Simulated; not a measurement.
**GaH4: nudged elastic band**

The run: nudged elastic band of GaH4, multiplicity 2. Method and program: UHF/def2-SVP.

It belongs to a series of runs on one base structure; here: band between the two ends.

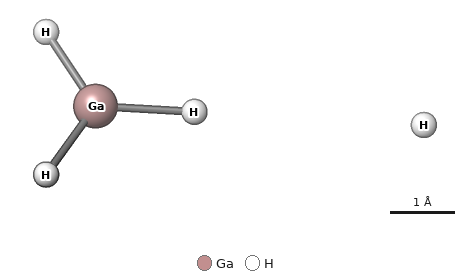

Figure 1. The structure as given in the input (ball-and-stick view, seen at a tilt). Sticks mark near contacts. Bond lengths as drawn: Ga–H 1.57 Å.

**The input**
```yaml
crystal:
  periodic: [false, false, false]
  atoms:
    - { symbol: Ga, position_ang: [0.00012, 0.000206, -0.43904] }
    - { symbol: H, position_ang: [0.00033, -0.000193, 1.134682] }
    - { symbol: H, position_ang: [1.365183, -3.8e-05, -1.224291] }
    - { symbol: H, position_ang: [-1.365171, -3.8e-05, -1.223889] }
    - { symbol: H, position_ang: [-0.000463, 6.4e-05, 4.782538] }
magnetization:
  spin_polarized: true
  initial_magnetization: 1
basis:
  gaussian: { orbitals: def2-SVP }
hamiltonian:
  xc: hf
neb:
  order_check: false
  images: 5
  f_tol: 0.03
  max_iterations: 60
  final_atoms:
    - { symbol: Ga, position_ang: [0.00012772, 1.621e-05, -1.202885] }
    - { symbol: H, position_ang: [-0.00043752, -3.46e-05, 3.73921398] }
    - { symbol: H, position_ang: [1.37674967, 4.806e-05, -1.99627583] }
    - { symbol: H, position_ang: [-1.37651233, 4.8e-05, -1.99624417] }
    - { symbol: H, position_ang: [7.146e-05, -7.667e-05, 4.48619101] }
  initial_path:
    images:
      - { positions_ang: [[0.00012, 0.000206, -0.43904], [0.00033, -0.000193, 1.134682], [1.365183, -3.8e-05, -1.224291], [-1.365171, -3.8e-05, -1.223889], [-0.000463, 6.4e-05, 4.782538]] }
      - { positions_ang: [[8.15e-05, 0.00013889, -0.29269333], [0.00021679, -0.00013159, 1.36312133], [1.36332553, -2.184e-05, -1.07785715], [-1.36331047, -2.184e-05, -1.07759619], [-0.00031436, 3.737e-05, 4.11502533]] }
      - { positions_ang: [[4.3e-05, 7.179e-05, -0.14634667], [0.00010358, -7.019e-05, 1.59156067], [1.36146807, -5.67e-06, -0.93142329], [-1.36144993, -5.67e-06, -0.93130337], [-0.00016572, 1.074e-05, 3.44751267]] }
      - { positions_ang: [[4.51e-06, 4.68e-06, 0.0], [-9.63e-06, -8.78e-06, 1.82], [1.3596106, 1.049e-05, -0.78498944], [-1.3595894, 1.049e-05, -0.78501056], [-1.708e-05, -1.589e-05, 2.78]] }
      - { positions_ang: [[4.558e-05, 8.53e-06, -0.40096167], [-0.00015226, -1.739e-05, 2.45973799], [1.36532363, 2.301e-05, -1.18875157], [-1.36523038, 2.3e-05, -1.1887551], [1.243e-05, -3.615e-05, 3.34873034]] }
      - { positions_ang: [[8.665e-05, 1.237e-05, -0.80192333], [-0.00029489, -2.6e-05, 3.09947599], [1.37103665, 3.554e-05, -1.5925137], [-1.37087135, 3.55e-05, -1.59249963], [4.195e-05, -5.641e-05, 3.91746067]] }
      - { positions_ang: [[0.00012772, 1.621e-05, -1.202885], [-0.00043752, -3.46e-05, 3.73921398], [1.37674967, 4.806e-05, -1.99627583], [-1.37651233, 4.8e-05, -1.99624417], [7.146e-05, -7.667e-05, 4.48619101]] }
```

Hardware: 1 thread of Arm Neoverse N1, 24 GiB of memory available, shared host.

Command:
```bash
dft run input.yaml --threads 1 --pin off --max-ram 2048MiB --backend cpu --events-out ev --progress --plain --runs-dir out
```

**What the program printed**
```
Engine: dft, aarch64-unknown-linux-gnu
Functional definition: HF
  exchange = exact_x
  correlation = 0
560 factors; integrals over basis functions are off by at most 3.4e-4 eV
mean field evaluation 1: about -52387.1068 eV, gradient 7.7e0 eV
mean field evaluation 2: about -52387.1146 eV, gradient 7.8e0 eV
mean field evaluation 4: about -52387.7076 eV, gradient 1.6e0 eV
mean field evaluation 8: about -52387.7186 eV, gradient 2.4e-4 eV
mean field -52387.71863657 eV, -1925.2131502230 hartree, gradient 2.5e-5 eV, S^2 0.750001; 0 other end points of the search recorded, 0 dependent functions left out
the calculation of the forces begins
reference -52387.71863657 eV, -1925.2131502230 hartree; 18, 17 occupied and 34, 35 virtual orbitals, 560 factors
555 factors; integrals over basis functions are off by at most 3.2e-4 eV
mean field evaluation 16: about -52388.4392 eV, gradient 3.8e-1 eV
mean field -52388.44388423 eV, -1925.2398025826 hartree, gradient 1.2e-5 eV, S^2 0.754247; 0 other end points of the search recorded, 0 dependent functions left out
[... from here on the field's lines of each further geometry are left out, up to the last ...]
NEB iter   1: max|band force component| = 3.693e0 eV/Å  barrier→ = 0.3487 eV  barrier← = 1.0740 eV  Δτ_max = 0.2000 Å  (242 SCF iters)
NEB iter   2: max|band force component| = 4.066e0 eV/Å  barrier→ = 0.1414 eV  barrier← = 0.8666 eV  Δτ_max = 0.1009 Å  (152 SCF iters)
NEB iter   3: max|band force component| = 1.105e0 eV/Å  barrier→ = 0.1139 eV  barrier← = 0.8392 eV  Δτ_max = 0.2000 Å  (150 SCF iters)
NEB iter   4: max|band force component| = 1.417e1 eV/Å  barrier→ = 1.0747 eV  barrier← = 1.7999 eV  Δτ_max = 0.0912 Å  (168 SCF iters)
NEB iter   5: max|band force component| = 7.185e0 eV/Å  barrier→ = 0.4537 eV  barrier← = 1.1789 eV  Δτ_max = 0.1946 Å  (152 SCF iters)
NEB iter   6: max|band force component| = 3.031e0 eV/Å  barrier→ = 0.2181 eV  barrier← = 0.9433 eV  Δτ_max = 0.0410 Å  (151 SCF iters)
NEB iter   7: max|band force component| = 9.760e-1 eV/Å  barrier→ = 0.2100 eV  barrier← = 0.9353 eV  Δτ_max = 0.0367 Å  (130 SCF iters)
NEB iter   8: max|band force component| = 4.122e-1 eV/Å  barrier→ = 0.2049 eV  barrier← = 0.9301 eV  CI = image 2  Δτ_max = 0.0460 Å  (134 SCF iters)
NEB iter   9: max|band force component| = 5.882e-1 eV/Å  barrier→ = 0.2204 eV  barrier← = 0.9457 eV  CI = image 2  Δτ_max = 0.0989 Å  (145 SCF iters)
NEB iter  10: max|band force component| = 7.251e-1 eV/Å  barrier→ = 0.2800 eV  barrier← = 1.0052 eV  CI = image 2  Δτ_max = 0.0884 Å  (146 SCF iters)
NEB iter  11: max|band force component| = 7.633e-1 eV/Å  barrier→ = 0.3483 eV  barrier← = 1.0735 eV  CI = image 2  Δτ_max = 0.2000 Å  (164 SCF iters)
NEB iter  12: max|band force component| = 3.265e-1 eV/Å  barrier→ = 0.4680 eV  barrier← = 1.1933 eV  CI = image 2  Δτ_max = 0.1394 Å  (171 SCF iters)
NEB iter  13: max|band force component| = 7.599e-1 eV/Å  barrier→ = 0.4934 eV  barrier← = 1.2186 eV  CI = image 2  Δτ_max = 0.0710 Å  (167 SCF iters)
NEB iter  14: max|band force component| = 2.153e-1 eV/Å  barrier→ = 0.4615 eV  barrier← = 1.1867 eV  CI = image 2  Δτ_max = 0.1386 Å  (162 SCF iters)
NEB iter  15: max|band force component| = 2.220e-1 eV/Å  barrier→ = 0.4555 eV  barrier← = 1.1808 eV  CI = image 2  Δτ_max = 0.1436 Å  (163 SCF iters)
NEB iter  16: max|band force component| = 7.249e-1 eV/Å  barrier→ = 0.4562 eV  barrier← = 1.1814 eV  CI = image 2  Δτ_max = 0.0716 Å  (159 SCF iters)
NEB iter  17: max|band force component| = 7.426e-1 eV/Å  barrier→ = 0.4561 eV  barrier← = 1.1813 eV  CI = image 2  Δτ_max = 0.0357 Å  (151 SCF iters)
NEB iter  18: max|band force component| = 1.569e-1 eV/Å  barrier→ = 0.4559 eV  barrier← = 1.1811 eV  CI = image 2  Δτ_max = 0.0716 Å  (161 SCF iters)
NEB iter  19: max|band force component| = 7.280e-2 eV/Å  barrier→ = 0.4558 eV  barrier← = 1.1811 eV  CI = image 2  Δτ_max = 0.1429 Å  (154 SCF iters)
NEB iter  20: max|band force component| = 1.165e-1 eV/Å  barrier→ = 0.4558 eV  barrier← = 1.1811 eV  CI = image 2  Δτ_max = 0.0715 Å  (141 SCF iters)
NEB iter  21: max|band force component| = 8.462e-2 eV/Å  barrier→ = 0.4558 eV  barrier← = 1.1811 eV  CI = image 2  Δτ_max = 0.0716 Å  (141 SCF iters)
NEB iter  22: max|band force component| = 8.084e-1 eV/Å  barrier→ = 0.4558 eV  barrier← = 1.1811 eV  CI = image 2  Δτ_max = 0.0355 Å  (138 SCF iters)
NEB iter  23: max|band force component| = 1.545e-1 eV/Å  barrier→ = 0.4558 eV  barrier← = 1.1811 eV  CI = image 2  Δτ_max = 0.0708 Å  (135 SCF iters)
NEB iter  24: max|band force component| = 3.356e-2 eV/Å  barrier→ = 0.4558 eV  barrier← = 1.1811 eV  CI = image 2  Δτ_max = 0.1393 Å  (147 SCF iters)
NEB iter  25: max|band force component| = 6.570e-2 eV/Å  barrier→ = 0.4558 eV  barrier← = 1.1811 eV  CI = image 2  Δτ_max = 0.0713 Å  (144 SCF iters)
NEB iter  26: max|band force component| = 4.210e-1 eV/Å  barrier→ = 0.4558 eV  barrier← = 1.1811 eV  CI = image 2  Δτ_max = 0.0352 Å  (142 SCF iters)
NEB iter  27: max|band force component| = 1.689e-1 eV/Å  barrier→ = 0.4558 eV  barrier← = 1.1811 eV  CI = image 2  Δτ_max = 0.0610 Å  (127 SCF iters)
the calculation of the forces begins
reference -52388.44278518 eV, -1925.2397621936 hartree; 18, 17 occupied and 34, 35 virtual orbitals, 557 factors
564 factors; integrals over basis functions are off by at most 4.7e-4 eV
mean field evaluation 928: about -52387.2628 eV, gradient 7.9e-6 eV
mean field -52387.26281091 eV, -1925.1963989390 hartree, gradient 9.6e-6 eV, S^2 0.780265; 1 other end points of the search recorded, 0 dependent functions left out
the calculation of the forces begins
reference -52387.26281091 eV, -1925.1963989390 hartree; 18, 17 occupied and 34, 35 virtual orbitals, 564 factors
NEB iter  28: max|band force component| = 2.765e-2 eV/Å  barrier→ = 0.4558 eV  barrier← = 1.1811 eV  CI = image 2  Δτ_max = 0.0000 Å  (311 SCF iters)
```

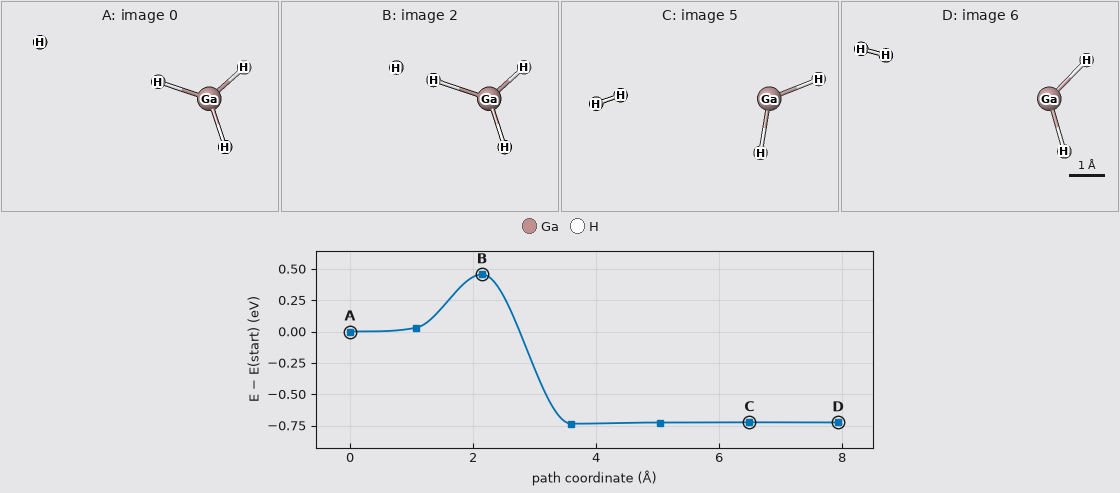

Figure 2. Images of the last band (counted from 0; ball-and-stick, seen at a tilt) above the energy along the path; the line is a cubic interpolation that uses the forces. The highest image is number 2, 0.456 eV above the start and 1.181 eV above the end (the climbing image); the end lies 0.725 eV below the start. The path is 7.94 Å long. The band converged in 28 iterations.

```
Total energy: -52387.26281091 eV, -1925.1963989390 hartree
Atom 0 at     0.000197    -0.000106     0.000117 Å, force    -0.000373    -0.000017    -0.000032 eV/Å
Atom 1 at    -0.000519     0.000342     1.720008 Å, force     0.000424    -0.000041     0.000124 eV/Å
Atom 2 at     1.372736     0.001748    -0.777897 Å, force     0.000153     0.000013     0.000046 eV/Å
Atom 3 at    -1.371802    -0.002452    -0.778862 Å, force    -0.000057     0.000013    -0.000124 eV/Å
Atom 4 at    -0.000613     0.000468     2.866634 Å, force    -0.000147     0.000032    -0.000013 eV/Å
Dipole moment:     0.000076    -0.000009    -0.126705 e Å
this run last wrote the band of iteration 28 to [file]
```

**The last band as extended XYZ (Å, eV, eV/Å)**
```
5
Properties=species:S:1:pos:R:3:forces:R:3 image=0 energy=-52387.71864
Ga    0.0001    0.0002   -0.4390    0.0000  -0.0018  -0.0069
H     0.0003   -0.0002    1.1347    0.0000   0.0006   0.0087
H     1.3652    0.0000   -1.2243   -0.0108   0.0006  -0.0022
H    -1.3652    0.0000   -1.2239    0.0107   0.0006  -0.0023
H    -0.0005    0.0001    4.7825    0.0000   0.0000   0.0027
5
Properties=species:S:1:pos:R:3:forces:R:3 image=1 energy=-52387.68853
Ga    0.0012    0.0008   -0.1997    0.0026  -0.0023  -0.0202
H     0.0054    0.0030    1.3721   -0.0001   0.0009  -0.0294
H     1.3649    0.0012   -0.9853   -0.0021   0.0007  -0.0179
H    -1.3664   -0.0028   -0.9783    0.0000   0.0007  -0.0185
H    -0.0051   -0.0021    3.8212   -0.0003  -0.0001   0.0860
5
Properties=species:S:1:pos:R:3:forces:R:3 image=2 energy=-52387.26281
Ga    0.0002   -0.0001    0.0001   -0.0004   0.0000   0.0000
H    -0.0005    0.0003    1.7200    0.0004   0.0000   0.0001
H     1.3727    0.0017   -0.7779    0.0002   0.0000   0.0000
H    -1.3718   -0.0025   -0.7789   -0.0001   0.0000  -0.0001
H    -0.0006    0.0005    2.8666   -0.0001   0.0000   0.0000
5
Properties=species:S:1:pos:R:3:forces:R:3 image=3 energy=-52388.45382
Ga    0.0271   -0.5428   -0.6611    0.0036  -0.0020   0.0011
H    -0.1404   -0.3204    2.5900   -0.0024  -0.0044   0.0015
H     1.3709    0.3044   -0.6468    0.0028   0.0006  -0.0003
H    -1.3783    0.1963   -0.6875   -0.0076   0.0017  -0.0031
H     0.1208    0.3625    2.4353    0.0037   0.0041   0.0007
5
Properties=species:S:1:pos:R:3:forces:R:3 image=4 energy=-52388.44450
Ga    0.2369   -0.5187   -0.9078    0.0036   0.0012  -0.0063
H    -0.1014   -0.3353    3.0708   -0.0064   0.0291   0.0082
H     1.3171    0.3310   -1.7070   -0.0031  -0.0019   0.0071
H    -1.1534    0.1372   -0.5072   -0.0037   0.0010  -0.0050
H    -0.2992    0.3858    3.0813    0.0096  -0.0293  -0.0040
5
Properties=species:S:1:pos:R:3:forces:R:3 image=5 energy=-52388.44278
Ga    0.4208   -0.0633   -0.9941   -0.0002  -0.0008  -0.0022
H    -0.0558   -0.0786    3.3518   -0.0007   0.0002   0.0004
H     1.1833    0.0459   -2.3839    0.0002   0.0005  -0.0014
H    -1.1657    0.0161   -0.9482    0.0010   0.0001   0.0004
H    -0.3827    0.0799    4.0044   -0.0002   0.0000   0.0027
5
Properties=species:S:1:pos:R:3:forces:R:3 image=6 energy=-52388.44388
Ga    0.0001    0.0000   -1.2029    0.0000   0.0000   0.0013
H    -0.0004    0.0000    3.7392    0.0000   0.0000   0.0002
H     1.3767    0.0000   -1.9963    0.0009   0.0000  -0.0009
H    -1.3765    0.0000   -1.9962   -0.0009   0.0000  -0.0009
H     0.0001   -0.0001    4.4862    0.0000   0.0000   0.0004
```

**Results in brief**

| quantity | value |
| --- | --- |
| outcome | converged |
| highest image above the start | 0.456 eV |
| highest image above the end | 1.181 eV |
| wall time | 2.2 min |
| peak memory | 0.1 GiB |

Whether the highest image is a saddle point, and of what order, was not checked.
